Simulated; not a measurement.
**C₂H₂O: density, localisation and related maps**

```xyz
5

C    -0.3663    0.2826   -0.2739
C     0.5422   -0.4354    0.3674
O     1.3555   -1.0779    0.9413
H    -1.2205   -0.2090   -0.7401
H    -0.2610    1.3660   -0.3361
```

Theory: RKS BLYP-D4/6-31G*.

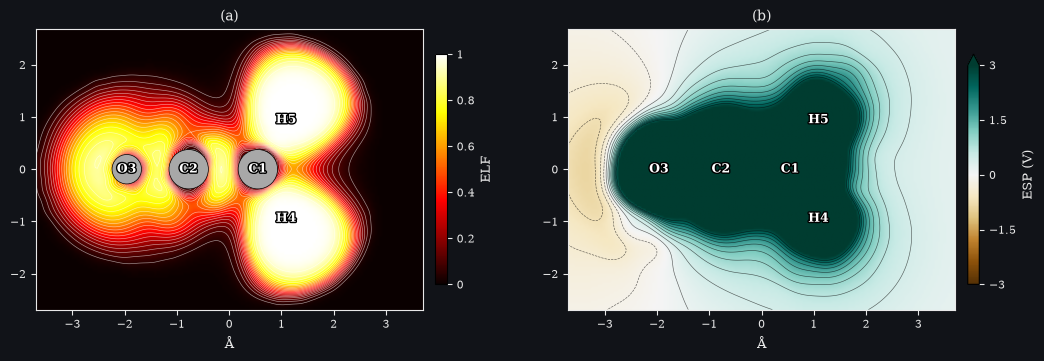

Figure 1. (a) ELF; (b) electrostatic potential on the molecular plane. Grey discs cover the atomic cores in the ELF map.

**Describe what can be read from this map.**

Atoms in the plane: C, O and H. C–O (1.18 Å): the ELF peaks at about 0.85 between the atoms; a multiple bond. C–C (1.32 Å): the ELF peaks at about 0.90 between the atoms; a short, multiple covalent bond. C–H (1.09 Å): the ELF climbs to about 1 towards the hydrogen, as it does in any bond to H; an ordinary covalent bond to hydrogen. The ELF also peaks beside O3, away from the bonds: lone-pair regions. In this plane, outside the dense part of the molecule, the potential is most negative (−0.9 V) near O3.

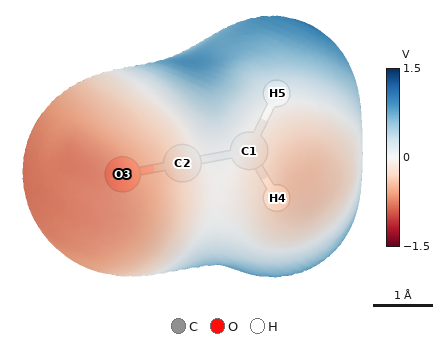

Figure 2. The electrostatic potential painted on the density surface at 0.001 e/bohr³, seen at a tilt; the colour scale runs from red (negative) to blue (positive).

**Describe the electrostatic potential map.**

The most negative region (about −0.8 V) lies over O3, the most positive (about +1.0 V) over H5.

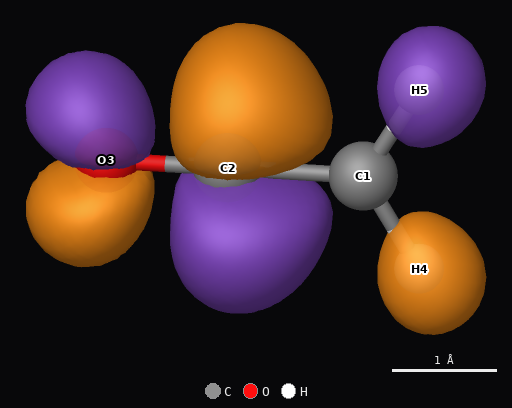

Figure 3. The LUMO at ±0.15 Å⁻³ᐟ² (orange and purple are the two phases), seen at a tilt.

**Describe this orbital and give its energy.**

By Hirshfeld shares it lies mainly on C2 (about 45 %), O3 (about 30 %), C1 (about 10 %), H4 (about 5 %) and H5 (about 5 %); it is symmetric in the molecular plane (an in-plane orbital: σ, lone-pair or in-plane π type). Its energy is −1.81 eV.

Run time: the BLYP-D4/6-31G* relaxation behind this (5 atoms in its input) took 5.6 s (wall time) on one thread of Arm Neoverse V1, with a peak memory of 0.1 GiB. Launch command: `dft run input.yaml --threads 1 --pin off --max-ram 2048MiB --backend cpu --events-out ev --progress --plain --runs-dir out`. The host was shared, and the program was a development build.
